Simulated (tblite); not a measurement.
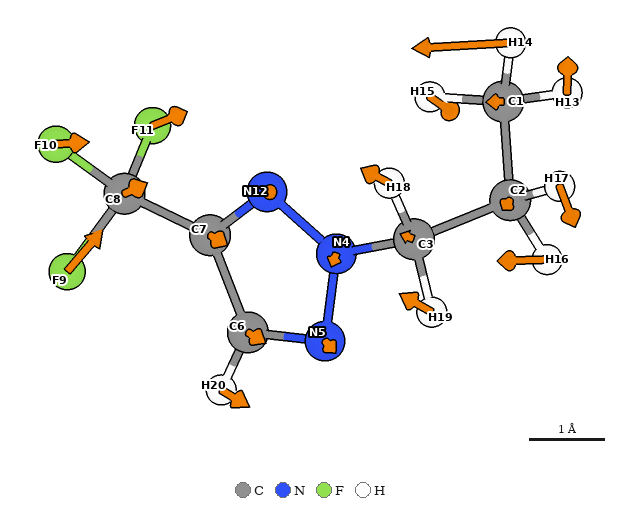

A relaxation of C₆H₈F₃N₃. The starting structure is drawn; orange arrows show the displacements, 3 times their true length. The two geometries are superimposed by the best rigid fit.

The picture is a ball-and-stick view, seen at a tilt.

All numbers below come from GFN2-xTB geometry optimisation, gas phase in tblite. 

**Describe the change and its energy.**

Over 73 geometry steps the energy falls by 0.863 eV. The atom that moves furthest after the best rigid fit is H14 (0.46 Å). By element the largest moves are H 0.46 Å, F 0.25 Å, C 0.16 Å, N 0.09 Å. Among the contacts that change: C8–F10 1.403 → 1.340 Å, C2–H17 1.141 → 1.091 Å, C1–C2 1.486 → 1.523 Å, C3–N4 1.467 → 1.434 Å. Among the angles between lasting bonds that change: C3–N4–N12 130.1° → 122.5°, N5–N4–N12 108.3° → 115.1°, C8–C7–N12 129.7° → 122.9°. Groups turn about C1–C2 by about 25°.
